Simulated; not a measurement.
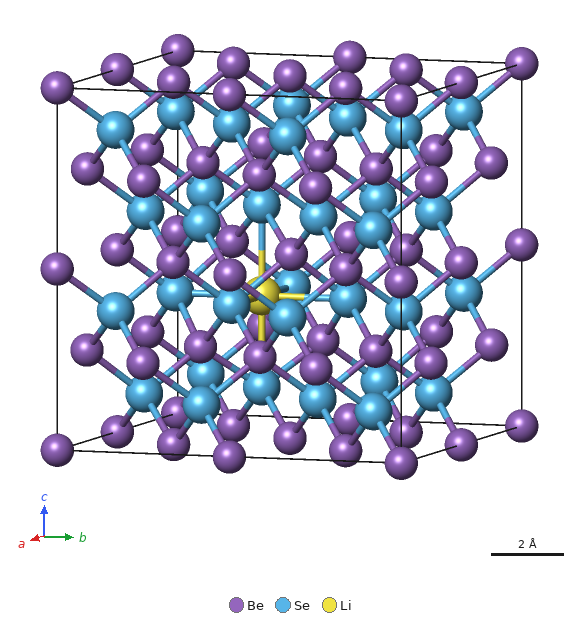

*The structure (ball-and-stick view of the cell of the calculation, seen slightly off an axis).*

## Single-point calculation, with input and output: Be32LiSe32 (charge +1) (part 1 of 2)

Be32LiSe32 (defect cell, 65 atoms in the cell, total charge +1), computed with DFT, HSE06, PAW, plane waves (unnamed code).

**The input**
```yaml
crystal:
  lattice:
    - [10.257643, 0.000000, 0.000000]
    - [0.000000, 10.257643, 0.000000]
    - [0.000000, 0.000000, 10.257643]
  atoms:
    - { symbol: Be, position: [0.999262, 0.999564, 0.999668] }
    - { symbol: Be, position: [0.998507, 0.998889, 0.499652] }
    - { symbol: Be, position: [0.998476, 0.499523, 0.999020] }
    - { symbol: Be, position: [0.999072, 0.501373, 0.501615] }
    - { symbol: Be, position: [0.499032, 0.998853, 0.999008] }
    - { symbol: Be, position: [0.501109, 0.999356, 0.501659] }
    - { symbol: Be, position: [0.501123, 0.501468, 0.999567] }
    - { symbol: Be, position: [0.507068, 0.507569, 0.507863] }
    - { symbol: Be, position: [0.247999, 0.248394, 0.999185] }
    - { symbol: Be, position: [0.242966, 0.243154, 0.506992] }
    - { symbol: Be, position: [0.250163, 0.751211, 0.999008] }
    - { symbol: Be, position: [0.248243, 0.750812, 0.501752] }
    - { symbol: Be, position: [0.750879, 0.250541, 0.998910] }
    - { symbol: Be, position: [0.750456, 0.248673, 0.501658] }
    - { symbol: Be, position: [0.749949, 0.750375, 0.999928] }
    - { symbol: Be, position: [0.751096, 0.751417, 0.499730] }
    - { symbol: Be, position: [0.247987, 0.999047, 0.248620] }
    - { symbol: Be, position: [0.250089, 0.998787, 0.751359] }
    - { symbol: Be, position: [0.242723, 0.506836, 0.243241] }
    - { symbol: Be, position: [0.248273, 0.501529, 0.751100] }
    - { symbol: Be, position: [0.750871, 0.998843, 0.250582] }
    - { symbol: Be, position: [0.749982, 0.999757, 0.750484] }
    - { symbol: Be, position: [0.750392, 0.501476, 0.248846] }
    - { symbol: Be, position: [0.751091, 0.499652, 0.751576] }
    - { symbol: Be, position: [0.998772, 0.248416, 0.248522] }
    - { symbol: Be, position: [0.998480, 0.250478, 0.751312] }
    - { symbol: Be, position: [0.998446, 0.751205, 0.250689] }
    - { symbol: Be, position: [0.999388, 0.750302, 0.750498] }
    - { symbol: Be, position: [0.506298, 0.243047, 0.243251] }
    - { symbol: Be, position: [0.501183, 0.248651, 0.751049] }
    - { symbol: Be, position: [0.501123, 0.750836, 0.248882] }
    - { symbol: Be, position: [0.499223, 0.751481, 0.751607] }
    - { symbol: Se, position: [0.124386, 0.124801, 0.124906] }
    - { symbol: Se, position: [0.121885, 0.122377, 0.628505] }
    - { symbol: Se, position: [0.121781, 0.628537, 0.122303] }
    - { symbol: Se, position: [0.124631, 0.625772, 0.625827] }
    - { symbol: Se, position: [0.628088, 0.122296, 0.122319] }
    - { symbol: Se, position: [0.625347, 0.125098, 0.625843] }
    - { symbol: Se, position: [0.625297, 0.625765, 0.125212] }
    - { symbol: Se, position: [0.628493, 0.628974, 0.628991] }
    - { symbol: Se, position: [0.374647, 0.375135, 0.124550] }
    - { symbol: Se, position: [0.375160, 0.375603, 0.626274] }
    - { symbol: Se, position: [0.374999, 0.875367, 0.125503] }
    - { symbol: Se, position: [0.375051, 0.875485, 0.625372] }
    - { symbol: Se, position: [0.874855, 0.375395, 0.125551] }
    - { symbol: Se, position: [0.874984, 0.375491, 0.625403] }
    - { symbol: Se, position: [0.874913, 0.875350, 0.125323] }
    - { symbol: Se, position: [0.875047, 0.875548, 0.625665] }
    - { symbol: Se, position: [0.374770, 0.124498, 0.375138] }
    - { symbol: Se, position: [0.374973, 0.125444, 0.875374] }
    - { symbol: Se, position: [0.375065, 0.626208, 0.375629] }
    - { symbol: Se, position: [0.375045, 0.625355, 0.875526] }
    - { symbol: Se, position: [0.874886, 0.125462, 0.375515] }
    - { symbol: Se, position: [0.874928, 0.125229, 0.875443] }
    - { symbol: Se, position: [0.874971, 0.625315, 0.375555] }
    - { symbol: Se, position: [0.875014, 0.625605, 0.875581] }
    - { symbol: Se, position: [0.124126, 0.375159, 0.375144] }
    - { symbol: Se, position: [0.124927, 0.375404, 0.875416] }
    - { symbol: Se, position: [0.124967, 0.875368, 0.375501] }
    - { symbol: Se, position: [0.124800, 0.875379, 0.875384] }
    - { symbol: Se, position: [0.625664, 0.375513, 0.375664] }
    - { symbol: Se, position: [0.624889, 0.375488, 0.875527] }
    - { symbol: Se, position: [0.624921, 0.875481, 0.375536] }
    - { symbol: Se, position: [0.625172, 0.875533, 0.875602] }
    - { symbol: Li, position: [0.374927, 0.375290, 0.375519] }
  symmetry: { detect: false }
kpoints:
  mp_grid: { grid: [1, 1, 1], shift: [0.25, 0.25, 0.25] }
hamiltonian:
  xc: hse06
total_charge: 1
scf:
  occupations: { method: fermi_dirac, width: 0.01 }
output:
  forces: true
  eigenvalues: true
  populations: true
  charged_corrections: { epsilon: 7 }
  eigenstates: { kpoints: [[0.25, 0.25, 0.25]], e_range: [-6.0, 6.0], localisation: true }
  write_density: true
  write_potential: true
  elf: true
  volumetric_format: npy
```

Command:
```bash
dft run in.yaml --threads 8 --pin off --max-ram 17100MiB --runs-dir r --events-out ev --progress --plain
```

**The program's output**
```
Pseudopotentials: kind: paw
Functional definition: HSE06
  parameter a = 0.25
  parameter omega = 0.11/bohr
  exchange = pbe_x - a*pbe_x_sr(omega) + a*exact_x_sr(omega)
  correlation = pbe_c
Crystal: 65 atoms, lattice volume = 1079.301 Å³
Basis set: ecut = 420 eV, 21079 PW (Γ), exchange–correlation on 144×144×144 points (8 copies of the dense FFT grid, shifted against one another)
Bands: 354, of which v1, the nominal top of the filled ones, is band 289 counted from 1 (288 counted from 0)
Symmetry: 1 space group operations
k-points: 1
Non-local potential: Be, projectors of the file, l = 0: 2, l = 1: 2, l = 2: 1
Non-local potential: Se, projectors of the file, l = 0: 2, l = 1: 2, l = 2: 3, l = 3: 1
Non-local potential: Li, projectors of the file, l = 0: 3, l = 1: 2, l = 2: 1
PAW form: soft (Blöchl's): semilocal exchange-correlation on the pseudo side does not see the compensation charge
PAW frozen core: Be, regenerated for the run's functional, and the local potential with it (the file was generated under x = pbe(κ = 0.804, μ = 0.2195149727645171), c = pbe(β = 0.06672455060314922))
PAW frozen core: Se, regenerated for the run's functional, and the local potential with it (the file was generated under x = pbe(κ = 0.804, μ = 0.2195149727645171), c = pbe(β = 0.06672455060314922))
PAW one-centre angular grid: Be, 110 points (default); XC on 64 Gauss nodes
PAW one-centre angular grid: Se, 590 points (default); XC on 64 Gauss nodes
PAW one-centre angular grid: Li, 110 points (default); XC on 96 Gauss nodes
Initial density: superposition of atomic densities (neutral atoms scaled as one to the charged cell's electrons: chi_scale 0, normalization atom), corrected by the library's trained network
Initial wavefunctions: pseudopotential atomic-orbital guess
Functional: x = pbe(κ = 0.804, μ = 0.2195149727645171), c = pbe(β = 0.06672455060314922), warm-up for x = pbe(κ = 0.804, μ = 0.2195149727645171) + 0.25 (exact − pbe) at short range (hse, ω = 0.20786987370883472 Å⁻¹), c = pbe(β = 0.06672455060314922); HSE06 as pw.x's `hse` composes it (authors' and Libxc's form: `xc: wpbeh`)
SCF iter   1: F=—  HF=-178242.959196 eV  |F-HF|=—  |Δ(HF+E_count)|=         —  Δρ=4.28e-3  dr2=2.04e-1  ethr=1.77e-3  ⟨swp⟩=16.0  Hψ=1621  notcnv=0
preconditioner: auto → none  [insulator: Δε(μ)=3.443 eV  Ē_g=10.626 eV  σ=0.010 eV  W_gap=1.00  n_scr=256 (ndim 8)  ℏωp=18.1 eV  f_vac=0.009  D(μ)=0.00/eV (n_scr^D=0)]
SCF iter   2: F=—  HF=-178242.873765 eV  |F-HF|=—  |Δ(HF+E_count)|=   8.54e-2  Δρ=2.07e-3  dr2=2.77e-2  ethr=3.53e-5  ⟨swp⟩=9.0  Hψ=1096  notcnv=0  defer=29
SCF iter   3: F=—  HF=-178242.865506 eV  |F-HF|=—  |Δ(HF+E_count)|=   8.26e-3  Δρ=1.02e-3  dr2=1.90e-2  ethr=4.80e-6  ⟨swp⟩=7.0  Hψ=992  notcnv=0  defer=31
SCF iter   4: F=—  HF=-178242.861304 eV  |F-HF|=—  |Δ(HF+E_count)|=   4.20e-3  Δρ=4.54e-4  dr2=4.48e-3  ethr=3.30e-6  ⟨swp⟩=7.0  Hψ=1009  notcnv=0  defer=45
SCF iter   5: F=-178242.859946 eV  HF=-178242.860362 eV  |F-HF|=4.16e-4  |Δ(HF+E_count)|=   9.42e-4  Δρ=1.54e-4  dr2=5.10e-4  ethr=7.74e-7  ⟨swp⟩=12.0  Hψ=970  notcnv=0  defer=7
SCF 1 stopped early in 5 iterations: F = -178242.859946 eV  dr2 = 5.10e-4
  greatest PAW one-centre occupation: 1.000 electrons in one spin orbital (limit 2), on the Se atom at site 39 (counted from 0), in its partial waves of l = 2
Initial density: handed on by an earlier stage of this run
Initial wavefunctions: those handed on with the density
Functional: x = pbe(κ = 0.804, μ = 0.2195149727645171) + 0.25 (exact − pbe) at short range (hse, ω = 0.20786987370883472 Å⁻¹), c = pbe(β = 0.06672455060314922); HSE06 as pw.x's `hse` composes it (authors' and Libxc's form: `xc: wpbeh`)
Exchange kernel: α = 0.2500, screened, ω = 0.2079 Å⁻¹, Wigner–Seitz truncation, v(0) = 917.9080 eV·Å³, q-mesh 1×1×1, nearest image of the exchange supercell L = 10.26 Å, pair-density grid 40×40×40, without the augmentation charges, whose exchange is taken in its separable form (sized by the pseudopotential files, 72×72×72 at the most)
Frozen-core exchange: fock
SCF iter   1: F=—  HF=-178300.641798 eV  |F-HF|=—  |Δ(HF+E_count)|=         —  Δρ=3.44e-3  dr2=1.26e-1  ethr=8.82e-7  ⟨swp⟩=14.0  Hψ=1699  notcnv=0
preconditioner: auto → none  [insulator: Δε(μ)=4.287 eV  Ē_g=12.112 eV  σ=0.010 eV  W_gap=1.00  n_scr=256 (ndim 8)  ℏωp=18.1 eV  f_vac=0.009  D(μ)=0.00/eV (n_scr^D=0)]
SCF iter   2: F=—  HF=-178300.470378 eV  |F-HF|=—  |Δ(HF+E_count)|=   1.71e-1  Δρ=1.95e-3  dr2=2.97e-2  ethr=8.82e-7  ⟨swp⟩=4.0  Hψ=1366  notcnv=0
SCF iter   3: F=—  HF=-178300.465886 eV  |F-HF|=—  |Δ(HF+E_count)|=   4.49e-3  Δρ=7.54e-4  dr2=9.86e-3  ethr=8.82e-7  ⟨swp⟩=4.0  Hψ=900  notcnv=0
SCF iter   4: F=—  HF=-178300.571231 eV  |F-HF|=—  |Δ(HF+E_count)|=   1.05e-1  Δρ=5.36e-4  dr2=5.61e-3  ethr=7.47e-7  ⟨swp⟩=5.0  Hψ=1361  notcnv=0
SCF iter   5: F=—  HF=-178300.569863 eV  |F-HF|=—  |Δ(HF+E_count)|=   1.37e-3  Δρ=1.48e-4  dr2=2.03e-3  ethr=7.47e-7  ⟨swp⟩=5.0  Hψ=939  notcnv=0
iter 6 solved again at ethr=7.05e-9 eV; its pass at ethr=3.46e-7 eV (dr2=4.07e-5 eV) is discarded
SCF iter   6: F=—  HF=-178300.569387 eV  |F-HF|=—  |Δ(HF+E_count)|=   4.76e-4  Δρ=5.61e-5  dr2=1.32e-4  ethr=7.05e-9  ⟨swp⟩=4.0  Hψ=1672  notcnv=0
eigensolver tolerance schedule: the retry pair's looser diagonalisation over-reported the residual by 0.15 of it (diagonalisation noise at 0.15 of the residual, at the tolerance the schedule requests for it); recorded, not acted on — ethr = c·dr2/N_el stays at c = 1.0e-1
SCF iter   7: F=—  HF=-178300.570560 eV  |F-HF|=—  |Δ(HF+E_count)|=   1.17e-3  Δρ=6.48e-5  dr2=9.01e-5  ethr=6.15e-9  ⟨swp⟩=5.0  Hψ=1167  notcnv=0
SCF iter   8: F=-178300.570543 eV  HF=-178300.570539 eV  |F-HF|=4.21e-6  |Δ(HF+E_count)|=   2.17e-5  Δρ=8.45e-6  dr2=2.39e-6  ethr=6.15e-9  ⟨swp⟩=3.0  Hψ=748  notcnv=0
SCF 2 stopped early in 8 iterations: F = -178300.570543 eV  dr2 = 2.39e-6
  Residual-converged pass: ⟨swp⟩=4.0  Hψ=953  notcnv=0  max |occ|·‖R‖ = 4.8e-6 eV (tolerance 6.7e-6 eV)  dr2=2.33e-6  dr2_onsite=2.25e-7  max |Δocc| = 0.0e0
  greatest PAW one-centre occupation: 1.000 electrons in one spin orbital (limit 2), on the Se atom at site 48 (counted from 0), in its partial waves of l = 2
hybrid outer 1: dexx = +1.137e-1 eV, tail = 4.66e-4 eV
SCF iter   1: F=—  HF=-178300.573467 eV  |F-HF|=—  |Δ(HF+E_count)|=         —  Δρ=4.29e-5  dr2=1.12e-5  ethr=4.03e-7  ⟨swp⟩=19.0  Hψ=900  notcnv=0
preconditioner: auto → none  [insulator: Δε(μ)=4.292 eV  Ē_g=12.101 eV  σ=0.010 eV  W_gap=1.00  n_scr=256 (ndim 8)  ℏωp=18.1 eV  f_vac=0.010  D(μ)=0.00/eV (n_scr^D=0)]
SCF iter   2: F=—  HF=-178300.573475 eV  |F-HF|=—  |Δ(HF+E_count)|=   8.08e-6  Δρ=1.28e-5  dr2=1.59e-6  ethr=1.36e-9  ⟨swp⟩=4.0  Hψ=1163  notcnv=0
SCF iter   3: F=—  HF=-178300.573480 eV  |F-HF|=—  |Δ(HF+E_count)|=   5.02e-6  Δρ=8.57e-6  dr2=5.38e-7  ethr=1.69e-10  ⟨swp⟩=5.0  Hψ=1036  notcnv=0  defer=4
SCF iter   4: F=—  HF=-178300.573480 eV  |F-HF|=—  |Δ(HF+E_count)|=   5.20e-8  Δρ=1.80e-6  dr2=1.00e-7  ethr=8.38e-11  ⟨swp⟩=4.0  Hψ=794  notcnv=0  defer=4
SCF iter   5: F=—  HF=-178300.573480 eV  |F-HF|=—  |Δ(HF+E_count)|=   3.08e-8  Δρ=8.92e-7  dr2=1.57e-8  ethr=1.66e-11  ⟨swp⟩=4.0  Hψ=772  notcnv=0  defer=4
SCF iter   6: F=-178300.573480 eV  HF=-178300.573480 eV  |F-HF|=1.46e-9  |Δ(HF+E_count)|=   7.97e-9  Δρ=2.78e-7  dr2=5.19e-9  ethr=3.49e-12 (applied; sched 1.90e-12)  ⟨swp⟩=6.0  Hψ=667  notcnv=0
SCF 3 converged in 6 iterations: F = -178300.573480 eV  dr2 = 5.19e-9
  Residual-converged pass: ⟨swp⟩=3.0  Hψ=659  notcnv=0  max |occ|·‖R‖ = 2.5e-6 eV (tolerance 2.5e-6 eV)  dr2=5.08e-9  dr2_onsite=1.11e-9  max |Δocc| = 0.0e0
```

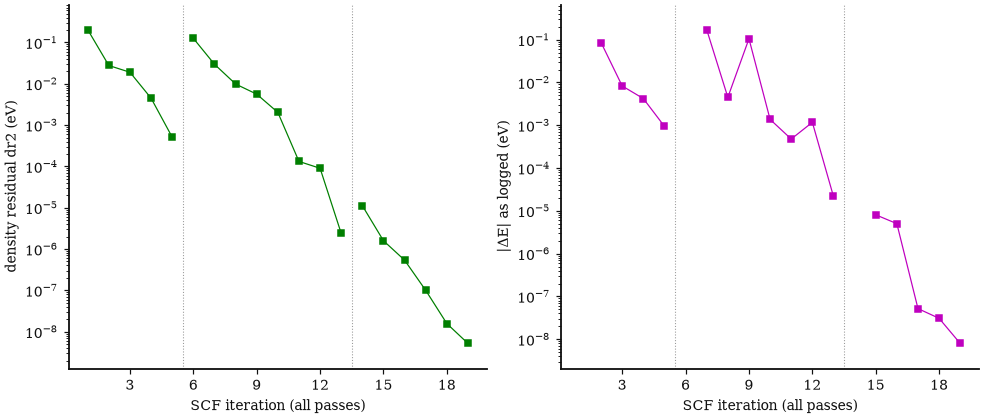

*Convergence of the self-consistent field: density residual dr2 and size of the energy change against the SCF iteration. The run starts with a semilocal functional; after that each stretch between dotted lines is one SCF of the hybrid functional between two exact rebuilds of the exchange operator by the outer loop. Early passes are stopped at a loose threshold.*

The passes take 5, 8 and 6 iterations.

A run of the HSE06 single point behind this (65 atoms in its input) needed 18 s (wall time) on one NVIDIA GB200 GPU, with 8 threads of Arm Neoverse V2. The host was shared with other jobs. The unnamed code was a development build.
